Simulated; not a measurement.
**CH7GeNSi2: vertical energies of changing the electron count from a Python script**

A script is to give vertical energies of changing the electron count; the system is CH7GeNSi2. SMILES: N#C[SiH2][SiH2][GeH3].

All numbers are computed with an electronic-structure code, driven from Python. Level of theory: PBE0/def2-SVP.

**1. The structure**

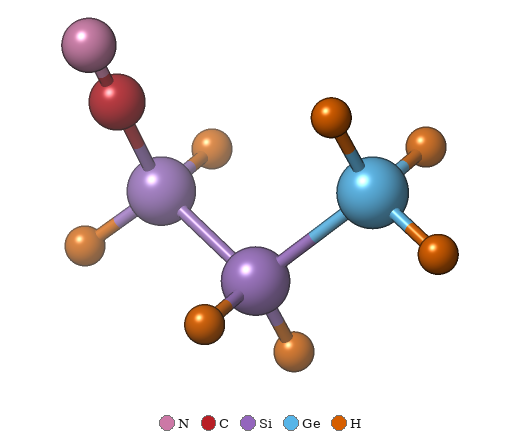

The structure that the script starts from, seen from a chosen angle (nitrogen pink, carbon red, silicon purple, germanium blue, hydrogen orange).

ch7gensi2.xyz, read by the script:

```xyz
12

N     3.05470    1.16850    0.54410
C     2.25410    0.35800    0.74610
Si    0.99640   -0.91280    1.06150
Si   -0.49440   -0.89460   -0.59910
Ge   -1.44450    1.20910   -0.73380
H     1.63700   -2.23420    1.13360
H     0.31440   -0.62160    2.33100
H    -1.54060   -1.89280   -0.33320
H     0.18120   -1.20900   -1.86650
H    -2.15390    1.53610    0.60490
H    -2.47390    1.23890   -1.89220
H    -0.33060    2.25440   -0.99630
```

**2. The script**

The input, ip.py:

```python
import dft as az

BASIS_SET = 'def2-SVP'
FUNCTIONAL = 'pbe0'


def total_energy(molecule, charge=0, unpaired=0):
    calc = molecule.calculation().basis(gaussian=BASIS_SET).functional(FUNCTIONAL)
    if charge:
        calc = calc.charge(charge)
    if unpaired:
        calc = calc.spin('collinear', total=unpaired)
    report = calc.run(threads=1).report
    if report['published_state_doubts']:
        print('  doubts:', report['published_state_doubts'])
    return report['free_energy_ev']

ch7gensi2 = az.Crystal.molecule_from_extxyz('ch7gensi2.xyz')

parent = total_energy(ch7gensi2, 0, 0)
cation = total_energy(ch7gensi2, 1, 1)
print(f'E(N)   = {parent:.5f} eV')
print(f'E(N-1) = {cation:.5f} eV  (1 unpaired)')
print(f'vertical ionisation energy {cation - parent:.3f} eV')
```

**3. The calls as engine input**

The package turns the script's settings into the engine's input (first run):

```yaml
crystal:
  periodic: [false, false, false]
  atoms:
    - { symbol: "N", position_ang: [3.0547, 1.1685, 0.5441] }
    - { symbol: C, position_ang: [2.2541, 0.358, 0.7461] }
    - { symbol: Si, position_ang: [0.9964, -0.9128, 1.0615] }
    - { symbol: Si, position_ang: [-0.4944, -0.8946, -0.5991] }
    - { symbol: Ge, position_ang: [-1.4445, 1.2091, -0.7338] }
    - { symbol: H, position_ang: [1.637, -2.2342, 1.1336] }
    - { symbol: H, position_ang: [0.3144, -0.6216, 2.331] }
    - { symbol: H, position_ang: [-1.5406, -1.8928, -0.3332] }
    - { symbol: H, position_ang: [0.1812, -1.209, -1.8665] }
    - { symbol: H, position_ang: [-2.1539, 1.5361, 0.6049] }
    - { symbol: H, position_ang: [-2.4739, 1.2389, -1.8922] }
    - { symbol: H, position_ang: [-0.3306, 2.2544, -0.9963] }
basis:
  gaussian:
    orbitals: def2-SVP
hamiltonian:
  xc: pbe0
```

**4. Launch**

On the command line:

```
$ python ip.py
```

The log of the run:

```text
E(N)   = -74882.84578 eV
E(N-1) = -74872.66728 eV  (1 unpaired)
vertical ionisation energy 10.178 eV
```

Run time: 26 s. Hardware: 1 thread of Arm Neoverse V2, shared host; peak memory 0.53 GiB.

**5. Inputs of later runs**

The engine's inputs for the other runs:

Run 2, against run 1:

```diff
@@ -20,0 +21,4 @@
+magnetization:
+  spin_polarized: true
+  initial_magnetization: 1.0
+total_charge: 1.0
```

**6. Run by run**

From the records of these 2 runs:

```tsv
run	system	unpaired or total moment	energy (eV)	<S²>	SCF cycles	CPU time (s)
1	CH7GeNSi2	not set	-74882.8458	0.00	17	6.2
2	CH7GeNSi2, charge +1	1	-74872.6673	0.76	39	20
```

Totals carry meaning only in balanced differences at one level of theory.

**7. What came out**

| quantity | value |
| --- | --- |
| vertical ionisation energy | 10.178 eV |
| runs compared | 2 |

The ionisation energy is a difference of two total energies at the neutral geometry. At this unrelaxed geometry removing an electron costs 10.18 eV. The geometry is a force-field or estimated start, not a minimum of this method, and the basis set is short of its limit. All parts are taken at fixed geometry, without zero-point energy. At an unrelaxed start these energies can be a whole eV from those at the minimum, and a small affinity can change sign.
